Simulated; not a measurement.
**Collinear magnetic orders of 1 ML V on Pt(111), fcc site, 4 substrate layers**

Does 1 ML V on Pt(111), fcc site, 4 substrate layers prefer parallel or opposed moments?

Calculated with an electronic-structure code; PBE; plane-wave spin-polarised DFT, collinear, default PAW files, relaxation of atoms.

## 1. The structure

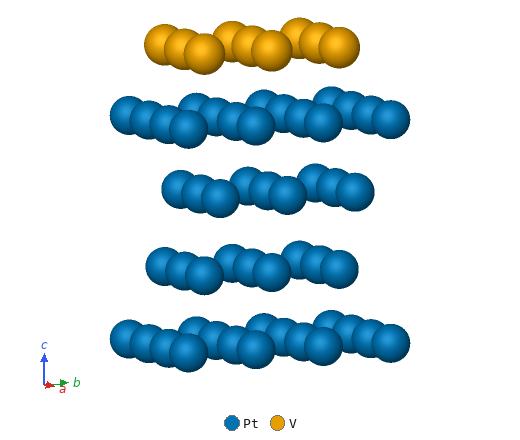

The cell as given, from the side, with the c axis up (platinum blue, vanadium orange). 3×3×1 cells are drawn. Some periodic images of atoms are drawn too.

The cell holds 5 atoms: 4 Pt and 1 V. Cell: a = 2.773 Å, b = 2.773 Å, c = 23.000 Å, α = 90.0°, β = 90.0°, γ = 120.0°. pseudomorphic film on the measured substrate lattice, hard-sphere layer spacings, unrelaxed, 14 A of vacuum. Vacuum lies along c.

As a file:

```cif
data_structure
_symmetry_space_group_name_H-M 'P 1'
_symmetry_Int_Tables_number 1
_cell_length_a 2.7731
_cell_length_b 2.7731
_cell_length_c 22.9997
_cell_angle_alpha 90.000
_cell_angle_beta 90.000
_cell_angle_gamma 120.000
_cell_volume 153.18
loop_
_atom_site_label
_atom_site_type_symbol
_atom_site_fract_x
_atom_site_fract_y
_atom_site_fract_z
_atom_site_occupancy
Pt1 Pt 0.00000 0.00000 0.30435 1
Pt2 Pt 0.66667 0.33333 0.40280 1
Pt3 Pt 0.33333 0.66667 0.50125 1
Pt4 Pt 0.00000 0.00000 0.59969 1
V5 V 0.66667 0.33333 0.69565 1
```

## 2. A first, coarse relaxation

The atoms that the input leaves free are moved downhill until their forces fall under the threshold; the cell stays fixed.

input.yaml reads:

```yaml
crystal:
  lattice:
    - [2.773131, 0.0, 0.0]
    - [-1.386566, 2.401602, 0.0]
    - [0.0, 0.0, 22.999732]
  atoms:
    - { symbol: Pt, position: [0.0, 0.0, 0.304351], spin: 0.6 }
    - { symbol: Pt, position: [0.666667, 0.333333, 0.402798], spin: 0.6 }
    - { symbol: Pt, position: [0.333333, 0.666667, 0.501245], spin: 0.6 }
    - { symbol: Pt, position: [0.0, 0.0, 0.599692], spin: 0.6 }
    - { symbol: V, position: [0.666667, 0.333333, 0.695649], spin: 1.5 }
magnetization:
  spin_polarized: true
kpoints:
  mp_grid: { grid: [10, 10, 1] }
hamiltonian:
  xc: pbe
scf:
  occupations: { method: fermi_dirac, width: 0.1 }
  lower_state_search: "off"
relax:
  adjacent_minimum: "off"
  f_tol: 0.05
  max_steps: 40
```

Run with:

```bash
dft run input.yaml --threads 4 --pin off --max-ram 8192MiB --backend cpu --events-out ev --progress --plain --runs-dir out
```

Numbers of over 12 decimals in the logs are rounded to 6 here.

Log:

```text
Warning: the atoms were moved onto the symmetric positions of the space group found under crystal.symmetry.tolerance 1.0e-5 (fractional; no operation is sought that the atoms, as they stand in a round, miss by more than twice it, and no atom is moved by as much as it), and the run uses the moved positions. Before a round's move an operation carried an atom to 3.33e-6 Å from where it should land, the largest such dist [...]
Engine: dft, aarch64-unknown-linux-gnu
Pseudopotentials: kind: paw
Pseudopotential: Pt, paw, valence charge 18, recommended cutoff 420 eV (normal), Pt.paw
Pseudopotential: V, paw, valence charge 13, recommended cutoff 420 eV (normal), V.paw
Functional definition: PBE
  parameter kappa = 0.804
  parameter beta = 0.066725
  exchange = pbe_x(kappa = kappa, mu = beta*pi^2/3)
  correlation = pbe_c(beta = beta)
Crystal: 5 atoms, lattice volume = 153.177 Å³
Basis set: ecut = 420 eV, 3005 PW (Γ), exchange–correlation on 40×40×320 points (8 copies of the dense FFT grid, shifted against one another)
Bands: 54, of which v1, the nominal top of the filled ones, is band 43 counted from 1 (42 counted from 0)
Symmetry: 6 space group operations
Space group: P3m1 (ITA 156), of the structure as read, at distance tolerance 5.4e-5 Å
Magnetic group: BNS 156.49 (UNI 1279), of the structure as read, at distance tolerance 5.4e-5 Å
k-points: 14 of 100 (time reversal used)
Non-local potential: Pt, projectors of the file, l = 0: 3, l = 1: 2, l = 2: 2, l = 3: 1
Non-local potential: V, projectors of the file, l = 0: 3, l = 1: 2, l = 2: 3, l = 3: 1
PAW form: soft (Blöchl's): semilocal exchange-correlation on the pseudo side does not see the compensation charge
PAW one-centre angular grid: Pt, 590 points (default); XC on 64 Gauss nodes
PAW one-centre angular grid: V, 590 points (default); XC on 64 Gauss nodes
Initial density: superposition of atomic densities (neutral atoms: chi_scale 0, normalization atom)
Starting moments: Σ|m| = 3.9 μB on 5 of 5 sites
Initial wavefunctions: pseudopotential atomic-orbital guess
Functional: x = pbe(κ = 0.804, μ = 0.219515), c = pbe(β = 0.066725)
SCF iter   1: F=—  HF=-53010.892341 eV  |F-HF|=—  |Δ(HF+E_count)|=         —  Δρ=1.14e-1 (↑1.14e-1 ↓9.84e-2)  dr2=7.35e2  dr2_m=4.26e-1  M=2.162 μB ∫|m|=2.207 μB  β_m=0.30  ethr=3.10e-3  ⟨swp⟩=8.4  Hψ=6370  notcnv=0  defer=8
preconditioner: auto → LDOS  [metal: Δε(μ)=0.042 eV  Ē_g=6.714 eV  σ=0.100 eV  W_gap=0.10  n_scr=18 (ndim 8)  ℏωp=20.1 eV  f_vac=0.455  D(μ)=6.22/eV (n_scr^D=48)]
spin=Collinear: LDOS preconditioning applied to the charge; magnetization (m = ρ↑ − ρ↓) channel mixes plain (no charge-response kernel on spin).
SCF iter   2: F=—  HF=-53005.412618 eV  |F-HF|=—  |Δ(HF+E_count)|=    5.48e0  Δρ=7.74e-2 (↑7.74e-2 ↓6.57e-2)  dr2=2.89e2  dr2_m=2.34e-1  M=2.089 μB ∫|m|=2.146 μB  β_m=0.30  ethr=3.10e-3  ⟨swp⟩=2.5  Hψ=2720  notcnv=0  defer=36
SCF iter   3: F=—  HF=-53003.275348 eV  |F-HF|=—  |Δ(HF+E_count)|=    2.14e0  Δρ=2.21e-2 (↑9.50e-3 ↓2.21e-2)  dr2=9.19e0  dr2_m=1.72e-1  M=1.992 μB ∫|m|=2.017 μB  β_m=0.30  ethr=3.10e-3  ⟨swp⟩=2.5  Hψ=2675  notcnv=0  defer=38
SCF iter   4: F=—  HF=-53003.121197 eV  |F-HF|=—  |Δ(HF+E_count)|=   1.54e-1  Δρ=1.92e-2 (↑1.34e-2 ↓1.92e-2)  dr2=8.77e0  dr2_m=1.65e-1  M=1.700 μB ∫|m|=1.738 μB  β_m=0.30  ethr=3.10e-3  ⟨swp⟩=2.3  Hψ=2316  notcnv=0  defer=41
SCF iter   5: F=—  HF=-53003.081549 eV  |F-HF|=—  |Δ(HF+E_count)|=   3.96e-2  Δρ=9.62e-3 (↑8.40e-3 ↓9.62e-3)  dr2=7.12e-1  dr2_m=9.96e-2  M=1.671 μB ∫|m|=1.711 μB  β_m=0.30  ethr=3.10e-3  ⟨swp⟩=1.1  Hψ=1544  notcnv=0  defer=40
SCF iter   6: F=—  HF=-53003.096848 eV  |F-HF|=—  |Δ(HF+E_count)|=   1.53e-2  Δρ=8.37e-3 (↑8.37e-3 ↓7.11e-3)  dr2=7.43e-2  dr2_m=8.18e-2  M=1.538 μB ∫|m|=1.582 μB  β_m=0.30  ethr=8.37e-4  ⟨swp⟩=2.2  Hψ=2142  notcnv=0  defer=38
[...]
SCF iter  17: F=—  HF=-53003.150712 eV  |F-HF|=—  |Δ(HF+E_count)|=   9.58e-5  Δρ=1.62e-4 (↑1.57e-4 ↓1.62e-4)  dr2=9.70e-5  dr2_m=2.59e-5  M=0.565 μB ∫|m|=0.599 μB  β_m=0.76  ethr=2.84e-7  ⟨swp⟩=2.6  Hψ=2541  notcnv=0  defer=39
iter 18 did not close the SCF: its close was put off for a magnetic moment that had not settled (scf_convergence_deferred on its scf_iter line)
SCF iter  18: F=-53003.150755 eV  HF=-53003.150770 eV  |F-HF|=1.47e-5  |Δ(HF+E_count)|=   5.72e-5  Δρ=6.50e-5 (↑6.28e-5 ↓6.50e-5)  dr2=2.35e-5  dr2_m=4.97e-6  M=0.544 μB ∫|m|=0.579 μB  β_m=0.88  ethr=7.35e-8  ⟨swp⟩=4.6  Hψ=4952  notcnv=0
iter 19 did not close the SCF: its close was put off for a magnetic moment that had not settled (scf_convergence_deferred on its scf_iter line)
SCF iter  19: F=-53003.150760 eV  HF=-53003.150781 eV  |F-HF|=2.08e-5  |Δ(HF+E_count)|=   1.10e-5  Δρ=4.51e-5 (↑4.51e-5 ↓3.65e-5)  dr2=2.30e-5  dr2_m=1.58e-6  M=0.536 μB ∫|m|=0.572 μB  β_m=0.89  ethr=2.76e-8  ⟨swp⟩=2.0  Hψ=4660  notcnv=0
iter 20 did not close the SCF: its close was put off for a magnetic moment that had not settled (scf_convergence_deferred on its scf_iter line)
SCF iter  20: F=-53003.150782 eV  HF=-53003.150783 eV  |F-HF|=6.14e-7  |Δ(HF+E_count)|=   1.98e-6  Δρ=2.63e-5 (↑2.63e-5 ↓1.69e-5)  dr2=9.98e-7  dr2_m=4.75e-7  M=0.530 μB ∫|m|=0.569 μB  β_m=0.90  ethr=2.71e-8  ⟨swp⟩=2.0  Hψ=4420  notcnv=0
SCF iter  21: F=-53003.150782 eV  HF=-53003.150783 eV  |F-HF|=9.99e-7  |Δ(HF+E_count)|=   2.38e-7  Δρ=1.29e-5 (↑1.10e-5 ↓1.29e-5)  dr2=1.24e-6  dr2_m=1.20e-7  M=0.528 μB ∫|m|=0.568 μB  ethr=1.17e-9  ⟨swp⟩=1.0  Hψ=4255  notcnv=0
SCF 1 converged in 21 iterations: F = -53003.150782 eV  dr2 = 1.24e-6
[...]
relax step   1: F+E_penalty+E_count = -53003.15078187 eV  Δ(F+E_penalty+E_count) = +0.000e0 eV  max|allowed force component| = 1.806e0 eV/Å  Δτ_max = 0.0000 Å  (21 SCF iters, dr2 threshold 6.25e-5 eV, accepted)
[...]
relax step   2: F+E_penalty+E_count = -53003.32725064 eV  Δ(F+E_penalty+E_count) = -1.765e-1 eV  max|allowed force component| = 5.474e-1 eV/Å  Δτ_max = 0.1947 Å  (10 SCF iters, dr2 threshold 1.00e-4 eV, accepted)
[...]
relax step   4: F+E_penalty+E_count = -53003.34553296 eV  Δ(F+E_penalty+E_count) = -5.524e-7 eV  max|allowed force component| = 3.517e-2 eV/Å  Δτ_max = 0.0000 Å  (6 SCF iters, accepted)
SCF converged after 6 iterations
Magnetization: 0.4523 μB (42.7261 up, 42.2739 down)
Absolute magnetization: 0.5046 μB (∫|ρ↑−ρ↓|, with the PAW one-centre terms)
Spin contamination: 0.0667 ħ² per cell (⟨S²⟩ above its minimum at these occupations)
Per-site moments (μB) at R_I (Å): [(-0.00279007, 1.143917), (-0.0030165, 1.143917), (-0.00571016, 1.143917), (-0.00806037, 1.073981), (0.310845, 1.073981)]
Free energy (F): -53003.345533 eV
Harris-Foulkes:  -53003.345533 eV  (|F-HF|=1.47e-9)
Internal energy: -53003.078386 eV  (E = F + TS)
E sigma→0 (E₀):  -53003.211959 eV
Entropy (-TS):   -0.267147 eV (-53.429 meV/atom)
Fermi energy:    8.063717 eV
--- Per-component energies (eV) ---
  E_band       = -1860.525393
  E_kinetic    = 2880.801771
  E_local      = -107741.501963  (includes V_loc(G=0)·N_el)
  E_nonlocal   = 754.446182
  E_hartree    = 52484.895263
  E_xc         = -1174.430808
  E_vxc        = -1372.365999  (∫ρ·V_xc dr)
  E_paw        = -38928.571334  (= ΣΔE_a)
  E_vpaw       = -1351.697658  (= ΣTr[D̂ρ^β])
  E_aug_tail   = 0.001096  (compensation charges beyond the density's cutoff)
  E_ewald      = 38721.281408
  E_smearing   = -0.267147  (= −TS)
  E_closure    = -0.000000  (closes the sum)
  Σ components = -53003.345533   (vs F -53003.345533, Δ=0.00e0)
--- Forces (eV/Å), atoms counted from 1 ---
  atom   1  Pt    -0.00000000     0.00000000    -0.00253675
  atom   2  Pt    -0.00000000     0.00000000     0.00401706
  atom   3  Pt     0.00000000    -0.00000000     0.03517093
  atom   4  Pt     0.00000000    -0.00000000    -0.01585833
  atom   5  V      0.00000000    -0.00000000    -0.02076405
  max |Σ_I F_I| component: 2.89e-5 eV/Å
--- Relaxed structure (4 steps of the walk, 4 accepted, 0 SCFs on fresh bases) ---
  F+E_penalty+E_count = -53003.34553296 eV   max|allowed force component| = 3.517e-2 eV/Å
  atoms:
    - { symbol: Pt, position: [-3.482117673468794e-17, -1.480297304213381e-17, 0.297228] }
    - { symbol: Pt, position: [0.666667, 0.333333, 0.399562] }
    - { symbol: Pt, position: [0.333333, 0.666667, 0.501729] }
    - { symbol: Pt, position: [-3.9549639423580415e-17, -1.4802972473767468e-17, 0.607975] }
    - { symbol: V, position: [0.666667, 0.333333, 0.697241] }
```

The job ended after 32 s (4 threads of Arm Neoverse V1, shared host; peak memory 0.5 GiB).

The steps of the relaxation:

| step | energy less that of the first step (eV) | largest force component (eV/Å) |
| --- | --- | --- |
| 1 | 0.0000 | 1.8064 |
| 2 | -0.1765 | 0.5474 |
| 3 | -0.1948 | 0.0351 |
| 4 | -0.1948 | 0.0352 |

Forces are held to the 6 operations that the run works with; a distortion that breaks them can't arise in this run.

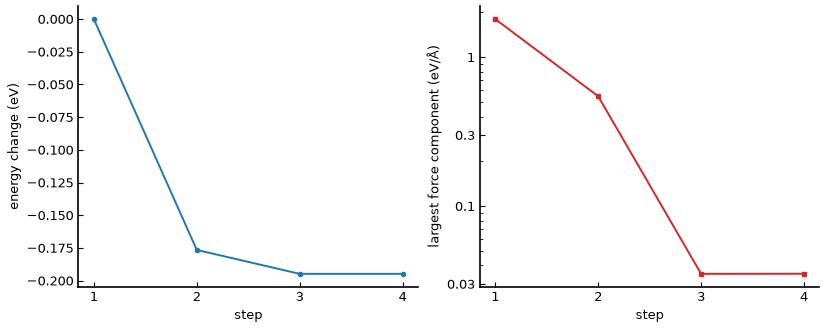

Energy and largest force along the relaxation.

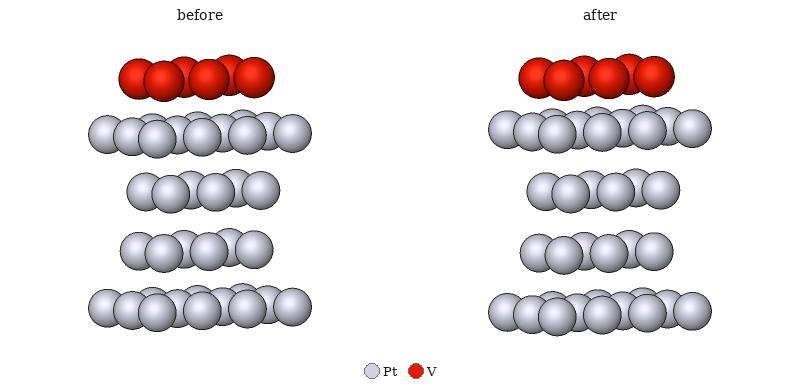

The structure before and after the relaxation, drawn at the same scale.

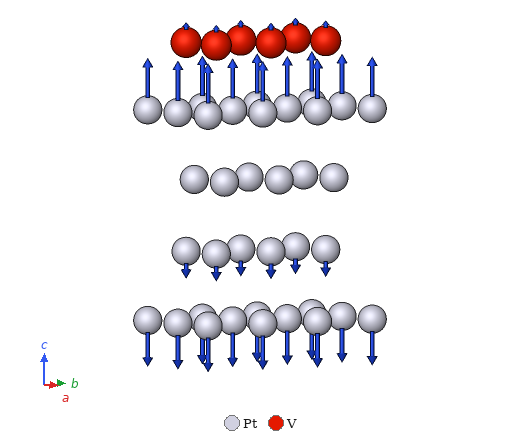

Displacements in the relaxation, exaggerated; the longest in the cell stands for 0.19 Å. 2×3×1 cells are drawn. Some periodic images of atoms are drawn too.

The atoms that moved most (Å):

| atom | dx | dy | dz | length |
| --- | --- | --- | --- | --- |
| Pt4 | 0.000 | 0.000 | 0.190 | 0.190 |
| Pt1 | 0.000 | 0.000 | -0.164 | 0.164 |
| Pt2 | 0.000 | 0.000 | -0.074 | 0.074 |
| V5 | 0.000 | 0.000 | 0.037 | 0.037 |
| Pt3 | 0.000 | 0.000 | 0.011 | 0.011 |

The relaxation ends 39 meV an atom lower, with a largest force component of 0.035 eV/Å.

## 3. Relaxation

The relaxation goes on from the geometry reached so far.

input.yaml reads:

```yaml
crystal:
  lattice:
    - [2.77313106, 2.9e-07, 0.0]
    - [-1.38656578, 2.4016018, 0.0]
    - [0.0, 0.0, 22.999732]
  atoms:
    - { symbol: Pt, position: [0.0, 0.0, 0.29722803], spin: 0.6 }
    - { symbol: Pt, position: [0.66666667, 0.33333333, 0.39956172], spin: 0.6 }
    - { symbol: Pt, position: [0.33333333, 0.66666667, 0.50172923], spin: 0.6 }
    - { symbol: Pt, position: [0.0, 0.0, 0.60797464], spin: 0.6 }
    - { symbol: V, position: [0.66666667, 0.33333333, 0.69724138], spin: 1.5 }
magnetization:
  spin_polarized: true
kpoints:
  mp_grid: { grid: [16, 16, 1] }
hamiltonian:
  xc: pbe
scf:
  occupations: { method: fermi_dirac, width: 0.1 }
  lower_state_search: "off"
relax:
  adjacent_minimum: "off"
  f_tol: 0.01
  max_steps: 60
```

Log:

```text
[...]
Crystal: 5 atoms, lattice volume = 153.177 Å³
Basis set: ecut = 420 eV, 3005 PW (Γ), exchange–correlation on 40×40×320 points (8 copies of the dense FFT grid, shifted against one another)
Bands: 54, of which v1, the nominal top of the filled ones, is band 43 counted from 1 (42 counted from 0)
Symmetry: 6 space group operations
[...]
k-points: 30 of 256 (time reversal used)
[...]
Starting moments: Σ|m| = 3.9 μB on 5 of 5 sites
[...]
SCF iter   1: F=—  HF=-53010.938314 eV  |F-HF|=—  |Δ(HF+E_count)|=         —  Δρ=1.11e-1 (↑1.11e-1 ↓9.78e-2)  dr2=7.28e2  dr2_m=3.63e-1  M=2.334 μB ∫|m|=2.367 μB  β_m=0.30  ethr=3.10e-3  ⟨swp⟩=8.3  Hψ=13915  notcnv=0  defer=12
[...]
SCF iter  22: F=-53003.362884 eV  HF=-53003.362884 eV  |F-HF|=2.11e-8  |Δ(HF+E_count)|=   3.11e-8  Δρ=1.50e-6 (↑1.20e-6 ↓1.50e-6)  dr2=2.54e-8  dr2_m=2.29e-9  M=0.424 μB ∫|m|=0.471 μB  ethr=1.61e-10  ⟨swp⟩=1.0  Hψ=8142  notcnv=0
SCF 1 converged in 22 iterations: F = -53003.362884 eV  dr2 = 2.54e-8
[...]
relax step   1: F+E_penalty+E_count = -53003.36288361 eV  Δ(F+E_penalty+E_count) = +0.000e0 eV  max|allowed force component| = 8.237e-2 eV/Å  Δτ_max = 0.0000 Å  (22 SCF iters, dr2 threshold 2.50e-6 eV, accepted)
[...]
relax step   2: F+E_penalty+E_count = -53003.36166212 eV  Δ(F+E_penalty+E_count) = +1.221e-3 eV  max|allowed force component| = 1.099e-1 eV/Å  Δτ_max = 0.0287 Å  (10 SCF iters, dr2 threshold 4.24e-7 eV, rejected (line search))
[...]
relax step   4: F+E_penalty+E_count = -53003.36341975 eV  Δ(F+E_penalty+E_count) = -1.866e-5 eV  max|allowed force component| = 1.676e-3 eV/Å  Δτ_max = 0.0016 Å  (9 SCF iters, accepted)
SCF converged after 9 iterations
Magnetization: 0.4290 μB (42.7145 up, 42.2855 down)
Absolute magnetization: 0.4762 μB (∫|ρ↑−ρ↓|, with the PAW one-centre terms)
[...]
Per-site moments (μB) at R_I (Å): [(-0.0036148, 1.143917), (-0.00182988, 1.143917), (-0.00482142, 1.143917), (-0.00631228, 1.075192), (0.292694, 1.075192)]
Free energy (F): -53003.363420 eV
[...]
Internal energy: -53003.102525 eV  (E = F + TS)
E sigma→0 (E₀):  -53003.232973 eV
Entropy (-TS):   -0.260894 eV (-52.179 meV/atom)
Fermi energy:    8.059098 eV
[...]
--- Forces (eV/Å), atoms counted from 1 ---
  atom   1  Pt     0.00000000     0.00000000     0.00026458
  atom   2  Pt    -0.00000000     0.00000000    -0.00064483
  atom   3  Pt     0.00000000    -0.00000000    -0.00053541
  atom   4  Pt     0.00000000    -0.00000000    -0.00076529
  atom   5  V     -0.00000000    -0.00000000     0.00167501
  max |Σ_I F_I| component: 5.94e-6 eV/Å
--- Relaxed structure (4 steps of the walk, 3 accepted, 0 SCFs on fresh bases) ---
  F+E_penalty+E_count = -53003.36341975 eV   max|allowed force component| = 1.676e-3 eV/Å
  atoms:
    - { symbol: Pt, position: [-5.140339018456617e-17, 1.4802973628193903e-17, 0.297670] }
    - { symbol: Pt, position: [0.666667, 0.333333, 0.399801] }
    - { symbol: Pt, position: [0.333333, 0.666667, 0.501848] }
    - { symbol: Pt, position: [-5.225347902804994e-17, 1.4802973798887376e-17, 0.607493] }
    - { symbol: V, position: [0.666667, 0.333333, 0.696922] }
```

It took 74 s on 4 threads; peak memory 0.66 GiB; 4.8 min of CPU time.

Relaxation path:

| step | energy less that of the first step (eV) | largest force component (eV/Å) |
| --- | --- | --- |
| 1 | 0.0000 | 0.0824 |
| 2 | 0.0012 | 0.1099 |
| 3 | -0.0005 | 0.0186 |
| 4 | -0.0005 | 0.0017 |

Relaxation step 2 was tried and not accepted.

The run keeps the 6 symmetry operations that it works with, so distortions that break them were not tested.

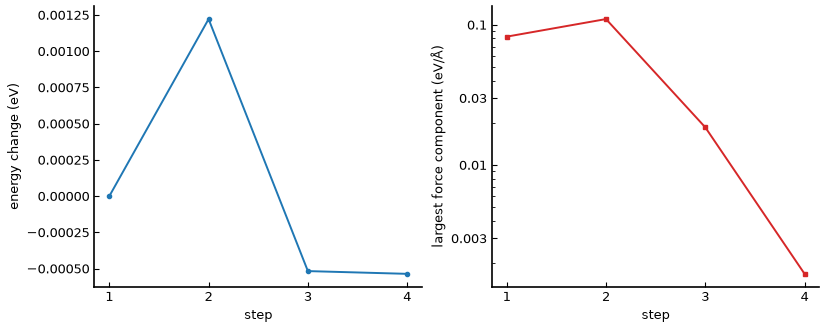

Energy and largest force along the relaxation.

The atoms that moved most (Å):

| atom | dx | dy | dz | length |
| --- | --- | --- | --- | --- |
| Pt4 | 0.000 | 0.000 | -0.011 | 0.011 |
| Pt1 | 0.000 | 0.000 | 0.010 | 0.010 |
| V5 | 0.000 | 0.000 | -0.007 | 0.007 |
| Pt2 | 0.000 | 0.000 | 0.006 | 0.006 |

From the first step to the last the energy fell by 0.001 eV, and the largest move was 0.011 Å (Pt4).

(Part 1 of 2 ends here.)

[Logs and program files are shortened in this print: banners, set-up blocks, solver, clock and traceback lines can be left out without a mark of their own.]

[Logs are printed without paths, hosts, clocks, repeated set-up lines and the standing remarks that a program may print on its own settings, such as how far it seeks lower states.]

[Hosts, paths, dates, database ids (printed as entryN), source tags and the programs' standing remarks are cut or masked in the printed files.]

[Where a cell is said to come from a database of computed structures, the database is the Materials Project.]
